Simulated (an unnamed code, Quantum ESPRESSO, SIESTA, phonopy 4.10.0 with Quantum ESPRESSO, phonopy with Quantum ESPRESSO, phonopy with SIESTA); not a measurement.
# SiW (Pm-3m): zone-centre modes from displaced atoms

Aim: the zone-centre modes of SiW (Pm-3m) from the forces on displaced atoms, in more than one program.

Calculated with Quantum ESPRESSO 7.5; DFT PBEsol, plane waves, GBRV ultrasoft pseudopotentials (first level).

The structure was built from a prototype and need not be the compound's stable phase.

## Step 1: The structure

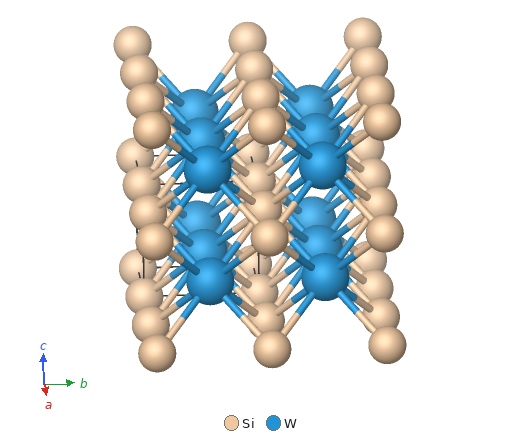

The cell as given, slightly off an axis (silicon light orange, tungsten blue). 3×2×2 cells are drawn. Some periodic images of atoms are drawn too.

As a file:

```cif
data_structure
_symmetry_space_group_name_H-M 'Pm-3m'
_symmetry_Int_Tables_number 221
_cell_length_a 3.0815
_cell_length_b 3.0815
_cell_length_c 3.0815
_cell_angle_alpha 90.000
_cell_angle_beta 90.000
_cell_angle_gamma 90.000
_cell_volume 29.26
loop_
_atom_site_label
_atom_site_type_symbol
_atom_site_symmetry_multiplicity
_atom_site_Wyckoff_symbol
_atom_site_fract_x
_atom_site_fract_y
_atom_site_fract_z
_atom_site_occupancy
Si1 Si 1 a 0.00000 0.00000 0.00000 1
W1 W 1 b 0.50000 0.50000 0.50000 1
```

## Step 2: A first look

A cheap run with smearing and empty bands tells whether the crystal has a gap, which sets the smearing width and the k meshes later on.

This step: DFT PBEsol, scalar-relativistic, plane waves, PAW; PAW set soft_1 (unnamed code).

The input, input.yaml:

```yaml
crystal:
  lattice:
    - [3.08147116, 0.0, 0.0]
    - [0.0, 3.08147116, 0.0]
    - [0.0, 0.0, 3.08147116]
  atoms:
    - { symbol: Si, position: [0.0, 0.0, 0.0] }
    - { symbol: W, position: [0.5, 0.5, 0.5] }
kpoints:
  mp_grid: { grid: [6, 6, 6] }
hamiltonian:
  xc: pbesol
  pseudopotentials: { kind: paw, paw: { folder: soft_1 }, xc_functional: pbe }
scf:
  occupations: { method: gaussian, width: 0.1 }
output:
  forces: true
  stress: true
  eigenvalues: true
```

Started as:

```console
$ dft run input.yaml --threads 4 --pin off --max-ram 9216MiB --backend cpu --events-out ev --progress --plain --runs-dir out
```

Numbers of over 12 decimals in the logs are rounded to 6 here.

The log of the run:

```text
Engine: dft, aarch64-unknown-linux-gnu
Pseudopotentials: kind: paw
Pseudopotential: Si, paw, valence charge 4, recommended cutoff 420 eV (normal), soft_1/Si.paw
Pseudopotential: W, paw, valence charge 14, recommended cutoff 420 eV (normal), soft_1/W.paw
Functional definition: PBEsol
  exchange = pbesol_x
  correlation = pbesol_c
Crystal: 2 atoms, lattice volume = 29.260 Å³
Basis set: ecut = 420 eV, 587 PW (Γ), exchange–correlation on 48×48×48 points (8 copies of the dense FFT grid, shifted against one another)
Bands: 13, of which v1, the nominal top of the filled ones, is band 9 counted from 1 (8 counted from 0)
Symmetry: 48 space group operations
Space group: Pm-3m (ITA 221), of the structure as read, at distance tolerance 3.1e-5 Å
k-points: 20 of 216
Non-local potential: Si, projectors of the file, l = 0: 2, l = 1: 2, l = 2: 1
Non-local potential: W, projectors of the file, l = 0: 3, l = 1: 2, l = 2: 2, l = 3: 1
[...]
E_ewald      = -1615.270511
  E_core_change = 0.253418  (= ΣΔE_core)
  E_smearing   = -0.023718  (= −TS)
  E_closure    = -0.000000  (closes the sum)
  Σ components = -10878.839153   (vs F -10878.839153, Δ=0.00e0)
--- Forces (eV/Å), atoms counted from 1 ---
  atom   1  Si    -0.00000000     0.00000000     0.00000000
  atom   2  W      0.00000000    -0.00000000     0.00000000
  max |Σ_I F_I| component: 1.03e-28 eV/Å
--- Stress (GPa, compression-positive) ---
       -9.516248      -0.000000       0.000000
        0.000000      -9.516248       0.000000
        0.000000       0.000000      -9.516248
  P = ⅓ Tr σ = -9.5162 GPa (-95.162 kbar)
--- Band table (eV; the first three rows and the last of 20) ---
  k-point 0: bands = [... 5 lower, 13.4449, 13.4449, 18.7349, 18.7349, 18.7349, 19.4355, 19.4355, 19.4355]
  k-point 1: bands = [... 5 lower, 13.1887, 13.6865, 17.1018, 17.1018, 18.5347, 18.8539, 21.3535, 21.3535]
  k-point 2: bands = [... 5 lower, 11.3967, 14.2561, 15.7736, 15.7736, 19.1078, 19.3268, 23.4662, 23.6893]
  k-point 19: bands = [... 5 lower, 11.1623, 11.1623, 13.3929, 20.0957, 20.0957, 20.0957, 21.0845, 21.0845]
[key lines of the parts left out:]
SCF converged after 6 iterations
Free energy (F): -10878.839153 eV
Fermi energy:    17.043783 eV
```

The job ended after 0.35 s (4 threads of Arm Neoverse V2, shared host; peak memory 0.27 GiB; 0.79 s of CPU time).

Worked out from the results:

| Quantity | Value |
| --- | --- |
| pressure | -9.516 GPa |
| volume per atom | 14.63 Å³ |
| gap on the k-mesh | 0 eV |

No gap opens on this mesh, so smearing is kept; the start stands at -9.5 GPa.

## Step 3: The level's own cell, Quantum ESPRESSO PBEsol

A level has its own equilibrium cell, which is sought here; levels that aren't relaxed below take the first one's cell. Plane waves with GBRV ultrasoft potentials: the basis doesn't move with the atoms and converges with the cutoff.

This step: DFT PBEsol, plane waves, GBRV ultrasoft pseudopotentials (Quantum ESPRESSO 7.5).

The input, relax.py:

```python
import os
import numpy as np
from ase.io import read, write
from ase.calculators.espresso import Espresso, EspressoProfile
from ase.constraints import FixSymmetry
from ase.optimize import BFGS
from ase.filters import FrechetCellFilter

def calculator(label):
    return Espresso(profile=EspressoProfile(command='mpirun -n 4 pw.x -nk 4', pseudo_dir=os.path.abspath('pseudo')), directory=label,
                    pseudopotentials={'Si': 'Si.upf', 'W': 'W.upf'}, kpts=(14, 14, 14),
                    input_data=dict(ecutwfc=54.0, ecutrho=324.0, occupations='smearing', smearing='fd', degauss=0.00735, conv_thr=1e-10,
                                    mixing_beta=0.7, electron_maxstep=200, tprnfor=True, tstress=True, disk_io='none'))

atoms = read('POSCAR')
atoms.set_constraint(FixSymmetry(atoms, symprec=1e-3))
atoms.calc = calculator('relax')
opt = BFGS(FrechetCellFilter(atoms), trajectory='relax.traj')
if not opt.run(fmax=0.002, steps=80):
    raise RuntimeError('relaxation not converged')
print('cell', atoms.cell.cellpar().round(4), 'volume per atom', round(atoms.get_volume() / len(atoms), 4))
```

The input, POSCAR:

```
Si W 
 1.0000000000000000
     3.0814711600000000    0.0000000000000000    0.0000000000000000
     0.0000000000000000    3.0814711600000000    0.0000000000000000
     0.0000000000000000    0.0000000000000000    3.0814711600000000
 Si  W  
   1   1
Direct
  0.0000000000000000  0.0000000000000000  0.0000000000000000
  0.5000000000000000  0.5000000000000000  0.5000000000000000
```

Started as:

```console
$ python relax.py
```

The log of the run:

```text
[clock times left out]
Step          Energy          fmax
BFGS:    0    -2293.887626        0.979267
BFGS:    1    -2293.919855        0.566044
BFGS:    2    -2293.935014        0.032694
BFGS:    3    -2293.935081        0.001024
cell [ 3.0324  3.0324  3.0324 90.     90.     90.    ] volume per atom 13.9421
```

Relaxation path:

| step | energy less that of the first step (eV) | volume (Å³) |
| --- | --- | --- |
| 1 | 0.0000 | 29.26 |
| 2 | -0.0322 | 28.65 |
| 3 | -0.0474 | 27.84 |
| 4 | -0.0475 | 27.88 |

| conventional cell, symmetrised | before | after | change |
| --- | --- | --- | --- |
| a (Å) | 3.081 | 3.032 | -1.6 % |
| b (Å) | 3.081 | 3.032 | -1.6 % |
| c (Å) | 3.081 | 3.032 | -1.6 % |
| volume (Å³/atom) | 14.63 | 13.94 | -4.7 % |

The relaxed structure:

```cif
data_structure
_symmetry_space_group_name_H-M 'P 1'
_symmetry_Int_Tables_number 1
_cell_length_a 3.0324
_cell_length_b 3.0324
_cell_length_c 3.0324
_cell_angle_alpha 90.000
_cell_angle_beta 90.000
_cell_angle_gamma 90.000
_cell_volume 27.88
loop_
_atom_site_label
_atom_site_type_symbol
_atom_site_fract_x
_atom_site_fract_y
_atom_site_fract_z
_atom_site_occupancy
Si1 Si 0.00000 0.00000 0.00000 1
W2 W 0.50000 0.50000 0.50000 1
```

Worked out from the results:

* volume per atom: 13.94 Å³

The cutoff is raised for this step, since the stress converges more slowly than the forces and a low one would shrink the cell.

## Step 4: Displaced cells, Quantum ESPRESSO PBEsol (own cell)

At the zone centre all cells move alike, so single atoms of the unit cell are moved, by 0.02 Å along the few directions that symmetry leaves unlike.

The input, forces.py:

```python
import os
import numpy as np
from ase.io import read, write
from ase.calculators.espresso import Espresso, EspressoProfile
from glob import glob

def calculator(label):
    return Espresso(profile=EspressoProfile(command='mpirun -n 4 pw.x -nk 4', pseudo_dir=os.path.abspath('pseudo')), directory=label,
                    pseudopotentials={'Si': 'Si.upf', 'W': 'W.upf'}, kpts=(14, 14, 14),
                    input_data=dict(ecutwfc=40.0, ecutrho=240.0, occupations='smearing', smearing='fd', degauss=0.00735, conv_thr=1e-10,
                                    mixing_beta=0.7, electron_maxstep=200, tprnfor=True, tstress=False, disk_io='none'))

forces = []
for name in sorted(glob('POSCAR-*')):
    atoms = read(name, format='vasp')
    atoms.calc = calculator(name.replace('POSCAR', 'disp'))
    forces.append(atoms.get_forces())
    print(name, 'energy', round(atoms.get_potential_energy(), 6), 'eV  largest force', round(float(abs(forces[-1]).max()), 5), 'eV/A', flush=True)
np.save('forces.npy', np.array(forces))
```

The input, POSCAR:

```
Si W 
 1.0000000000000000
     3.0323986999999994    0.0000000000000000    0.0000000000000000
     0.0000000000000000    3.0323986999999994    0.0000000000000000
     0.0000000000000000    0.0000000000000000    3.0323986999999994
 Si  W  
   1   1
Direct
  0.0000000000000000  0.0000000000000000  0.0000000000000000
  0.5000000000000000  0.5000000000000000  0.5000000000000000
```

The input, displace.py:

```python
import phonopy
from phonopy.interface.calculator import read_crystal_structure, write_supercells_with_displacements

cell, info = read_crystal_structure('POSCAR', interface_mode='vasp')
ph = phonopy.Phonopy(cell, supercell_matrix=[1, 1, 1], primitive_matrix='P')
ph.generate_displacements(distance=0.02)
write_supercells_with_displacements('vasp', ph.supercell, ph.supercells_with_displacements)
ph.save('phonopy_disp.yaml')
print(len(ph.supercells_with_displacements), 'displaced supercells of', len(ph.supercell), 'atoms')
```

Started as:

```console
$ python displace.py
$ python forces.py
```

The log of the run:

```text
POSCAR-001 energy -2293.859602 eV  largest force 0.14369 eV/A
POSCAR-002 energy -2293.859601 eV  largest force 0.14371 eV/A
```

The largest force component is 0.14 eV/Å. The forces are taken at 40 Ry, well under the cutoff of the relaxation, so they carry a larger basis error.

## Step 5: From forces to phonons, Quantum ESPRESSO PBEsol (own cell)

Forces over shifts give the constants, symmetry fills in the rest, and the drift of the forces is removed so that the acoustic modes vanish at Γ.

The input, phonons.py:

```python
import numpy as np
import phonopy

ph = phonopy.load('phonopy_disp.yaml', produce_fc=False, is_nac=False)
f = np.load('forces.npy')
ph.forces = f - f.mean(axis=1, keepdims=True)
ph.produce_force_constants()
ph.symmetrize_force_constants()
ph.run_qpoints([[0, 0, 0]])
print('THz', np.round(ph.qpoints.frequencies[0], 3))
ph.set_irreps([0, 0, 0], degeneracy_tolerance=0.05)
ph.show_irreps()
```

Started as:

```console
$ python phonons.py
```

The log of the run:

```text
THz [-0.   -0.   -0.    8.49  8.49  8.49]

-------------------------------
  Irreducible representations
-------------------------------
q-point: [0. 0. 0.]
Point group: m-3m
Point group at q-point: m-3m

Original rotation matrices:

     1         2         3         4         5         6
 --------  --------  --------  --------  --------  --------
  1  0  0  -1  0  0   0 -1  0   0  1  0  -1  0  0   1  0  0
  0  1  0   0 -1  0   1  0  0  -1  0  0   0 -1  0   0  1  0
  0  0  1   0  0 -1   0  0  1   0  0 -1   0  0  1   0  0 -1

     7         8         9        10        11        12
 --------  --------  --------  --------  --------  --------
  0  1  0   0 -1  0   1  0  0  -1  0  0   0 -1  0   0  1  0
 -1  0  0   1  0  0   0 -1  0   0  1  0  -1  0  0   1  0  0
  0  0  1   0  0 -1   0  0 -1   0  0  1   0  0 -1   0  0  1

    13        14        15        16        17        18
 --------  --------  --------  --------  --------  --------
 -1  0  0   1  0  0   0  1  0   0 -1  0   0  0  1   0  0 -1
  0  1  0   0 -1  0   1  0  0  -1  0  0   1  0  0  -1  0  0
  0  0 -1   0  0  1   0  0 -1   0  0  1   0  1  0   0 -1  0

    19        20        21        22        23        24
 --------  --------  --------  --------  --------  --------
  0  0  1   0  0 -1   0  0  1   0  0 -1   0  0  1   0  0 -1
  0 -1  0   0  1  0  -1  0  0   1  0  0   0  1  0   0 -1  0
  1  0  0  -1  0  0   0 -1  0   0  1  0  -1  0  0   1  0  0

    25        26        27        28        29        30
 --------  --------  --------  --------  --------  --------
  0  0 -1   0  0  1   0  0 -1   0  0  1   0  0 -1   0  0  1
  1  0  0  -1  0  0   0 -1  0   0  1  0  -1  0  0   1  0  0
  0 -1  0   0  1  0  -1  0  0   1  0  0   0  1  0   0 -1  0

    31        32        33        34        35        36
 --------  --------  --------  --------  --------  --------
  0  0 -1   0  0  1   0  1  0   0 -1  0   1  0  0  -1  0  0
[...]
37        38        39        40        41        42
 --------  --------  --------  --------  --------  --------
[...]
43        44        45        46        47        48
 --------  --------  --------  --------  --------  --------
[...]
Transformation matrix:

 1.000  0.000  0.000
 0.000  1.000  0.000
 0.000  0.000  1.000

Rotation matrices after transformation matrix:

     E         i        C4        S4       C4^2       sgh
 --------  --------  --------  --------  --------  --------
[...]
C4        S4       C4^2       sgh       C2        sgd
 --------  --------  --------  --------  --------  --------
[...]
C4^2       sgh       C2        sgd       C3        S6
 --------  --------  --------  --------  --------  --------
[...]
C2        sgd       C3        S6        C4        S4
 --------  --------  --------  --------  --------  --------
[...]
C3        S6        C2        sgd       C3        S6
 --------  --------  --------  --------  --------  --------
[...]
C4        S4        C3        S6        C4        S4
 --------  --------  --------  --------  --------  --------
[...]
0  1  0   0 -1  0   0  0  1   0  0 -1   0  0  1   0  0 -1
  1  0  0  -1  0  0   1  0  0  -1  0  0   0 -1  0   0  1  0

    C3        S6        C2        sgd       C3        S6
 --------  --------  --------  --------  --------  --------
  0 -1  0   0  1  0  -1  0  0   1  0  0   0 -1  0   0  1  0
  0  0  1   0  0 -1   0  0  1   0  0 -1   0  0 -1   0  0  1
 -1  0  0   1  0  0   0  1  0   0 -1  0   1  0  0  -1  0  0

    C2        sgd       C3        S6        C4        S4
 --------  --------  --------  --------  --------  --------
 -1  0  0   1  0  0   0  1  0   0 -1  0   1  0  0  -1  0  0
  0  0 -1   0  0  1   0  0 -1   0  0  1   0  0 -1   0  0  1
  0 -1  0   0  1  0  -1  0  0   1  0  0   0  1  0   0 -1  0

Character table:

  1 (  -0.000): T1u
    ( 3,   0.0) ( 3, 180.0) ( 1,   0.0) ( 1, 180.0) ( 1, 180.0) ( 1,   0.0)
    ( 1,   0.0) ( 1, 180.0) ( 1, 180.0) ( 1,   0.0) ( 1, 180.0) ( 1,   0.0)
    ( 1, 180.0) ( 1,   0.0) ( 1, 180.0) ( 1,   0.0) ( 0,   0.0) ( 0,   0.0)
    ( 1, 180.0) ( 1,   0.0) ( 0,   0.0) ( 0,   0.0) ( 1,   0.0) ( 1, 180.0)
    ( 0,   0.0) ( 0,   0.0) ( 1, 180.0) ( 1,   0.0) ( 0,   0.0) ( 0,   0.0)
    ( 1,   0.0) ( 1, 180.0) ( 0,   0.0) ( 0,   0.0) ( 1,   0.0) ( 1, 180.0)
    ( 0,   0.0) ( 0,   0.0) ( 1, 180.0) ( 1,   0.0) ( 0,   0.0) ( 0,   0.0)
    ( 1, 180.0) ( 1,   0.0) ( 0,   0.0) ( 0,   0.0) ( 1,   0.0) ( 1, 180.0)

  4 (   8.490): T1u
    ( 3,   0.0) ( 3, 180.0) ( 1,   0.0) ( 1, 180.0) ( 1, 180.0) ( 1,   0.0)
    ( 1,   0.0) ( 1, 180.0) ( 1, 180.0) ( 1,   0.0) ( 1, 180.0) ( 1,   0.0)
    ( 1, 180.0) ( 1,   0.0) ( 1, 180.0) ( 1,   0.0) ( 0,   0.0) ( 0,   0.0)
    ( 1, 180.0) ( 1,   0.0) ( 0,   0.0) ( 0,   0.0) ( 1,   0.0) ( 1, 180.0)
    ( 0,   0.0) ( 0,   0.0) ( 1, 180.0) ( 1,   0.0) ( 0,   0.0) ( 0,   0.0)
    ( 1,   0.0) ( 1, 180.0) ( 0,   0.0) ( 0,   0.0) ( 1,   0.0) ( 1, 180.0)
    ( 0,   0.0) ( 0,   0.0) ( 1, 180.0) ( 1,   0.0) ( 0,   0.0) ( 0,   0.0)
    ( 1, 180.0) ( 1,   0.0) ( 0,   0.0) ( 0,   0.0) ( 1,   0.0) ( 1, 180.0)
```

Worked out from the results:

```
highest optical zone-centre mode (no LO-TO term) : 283.2 cm⁻¹
lowest optical zone-centre mode                  : 283.2 cm⁻¹
```

No LO-TO term; unit eigenvectors of the mass-weighted matrix. The modes at Γ (shares of kinetic energy by element, %):

| mode | frequency (cm⁻¹) | symmetry | Si % | W % |
| --- | --- | --- | --- | --- |
| 1 | 0.0 | T1u | 13 | 87 |
| 2 | 0.0 | T1u | 13 | 87 |
| 3 | 0.0 | T1u | 13 | 87 |
| 4 | 283.2 | T1u | 87 | 13 |
| 5 | 283.2 | T1u | 87 | 13 |
| 6 | 283.2 | T1u | 87 | 13 |

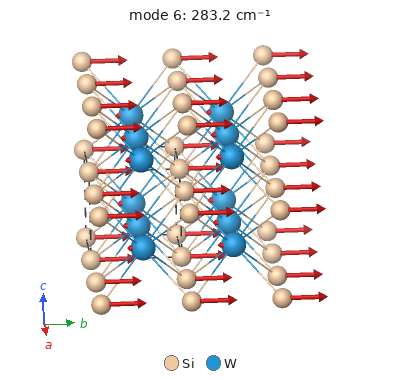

Displacement patterns of mode 6 at Γ; arrows are exaggerated. 3×2×2 cells are drawn. Some periodic images of atoms are drawn too.

The lowest optical mode at Γ lies at 283 cm⁻¹.

## Step 6: Forces on displaced atoms, SIESTA PBEsol DZP

Strictly confined atomic orbitals (DZP) keep the basis small; forces then carry an error of the basis and a ripple from the real-space grid.

This step: DFT PBEsol, numerical atomic orbitals (DZP), PseudoDojo norm-conserving pseudopotentials converted to PSML (SIESTA 5.4.2).

The input, forces.py:

```python
import os
import numpy as np
from ase.io import read, write
from ase.units import Rydberg
from ase.calculators.siesta import Siesta
from ase.calculators.siesta.parameters import Species
from glob import glob

def calculator(label):
    return Siesta(label='siesta', directory=label, command='mpirun -n 4 siesta < PREFIX.fdf > PREFIX.out', xc='PBEsol', basis_set='DZP',
                  energy_shift=0.01 * Rydberg, mesh_cutoff=800 * Rydberg, spin='non-polarized', pseudo_path=os.path.abspath('pseudo'), symlink_pseudos=True,
                  species=[Species(symbol=e, basis_set='DZP', pseudopotential=e + '.psml') for e in ['Si', 'W']],
                  fdf_arguments={'kgrid.MonkhorstPack': ['14 0 0 0.0', '0 14 0 0.0', '0 0 14 0.0'], 'SCF.DM.Tolerance': 1e-6, 'MaxSCFIterations': 200, 'SCF.MustConverge': True,
                                 'ElectronicTemperature': '0.1 eV', 'SCF.Mixer.Weight': 0.2, 'SCF.Mixer.History': 8, 'Diag.ParallelOverK': True,
                                 'Grid.CellSampling': ['0.5 0.5 0.0', '0.5 0.0 0.5', '0.0 0.5 0.5']})

forces = []
for name in sorted(glob('POSCAR-*')):
    atoms = read(name, format='vasp')
    atoms.calc = calculator(name.replace('POSCAR', 'disp'))
    forces.append(atoms.get_forces())
    print(name, 'energy', round(atoms.get_potential_energy(), 6), 'eV  largest force', round(float(abs(forces[-1]).max()), 5), 'eV/A', flush=True)
np.save('forces.npy', np.array(forces))
```

POSCAR is that of step 4.

displace.py is that of step 4.

Started as:

```console
$ python displace.py
$ python forces.py
```

The log of the run:

```text
POSCAR-001 energy -2177.510952 eV  largest force 0.14506 eV/A
POSCAR-002 energy -2177.510954 eV  largest force 0.1451 eV/A
```

Numbers from this step:

- net force left over, by displaced cell: 1.40e-4, 6.00e-5 eV/Å

The largest force component is 0.15 eV/Å.

(Continued in part 2 of 2.)

[Host names and launcher messages were left out of these logs when they were recorded.]

[Logs are printed without paths, hosts, clocks, repeated set-up lines and the standing remarks that a program may print on its own settings, such as how far it seeks lower states.]

[Hosts, paths, dates, database ids (printed as entryN), source tags and the programs' standing remarks are cut or masked in the printed files.]
